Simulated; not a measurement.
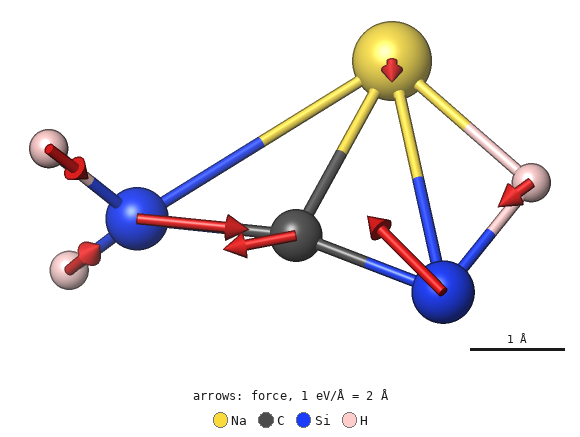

Starting geometry of CH₃NaSi₂ with the computed forces as red arrows. A ball-and-stick model, seen at a tilt.



The calculation used RKS PBE0-D4/def2-TZVP. Settings: force threshold 0.005 eV/Å; at most 200 steps.

### What follows when this structure is relaxed?

It isn't relaxed: the largest force vector, on a Si atom, is 0.65 eV/Å. The final displacements follow the starting forces only in part (cosine between the two patterns 0.71). The atom that moves furthest after the best rigid fit is an H atom (0.047 Å). By element the largest moves are H 0.047 Å, Na 0.028 Å, Si 0.028 Å, C 0.015 Å. Near-neighbour distances that change, for instance: H–Na 2.202 → 2.154 Å, Na–Si 2.981 → 2.936 Å, Na–Si 3.276 → 3.236 Å, C–Si 1.724 → 1.695 Å. After 4 accepted moves (5 points after the start) the energy has fallen by 3.36 kJ/mol. The largest force component goes from 0.52 to 0.0039 eV/Å. The line search rejected the trial step at point 4 of the run, counted from 0. The run took 29 s on 2 threads of Arm Neoverse V1, with other jobs on the host.
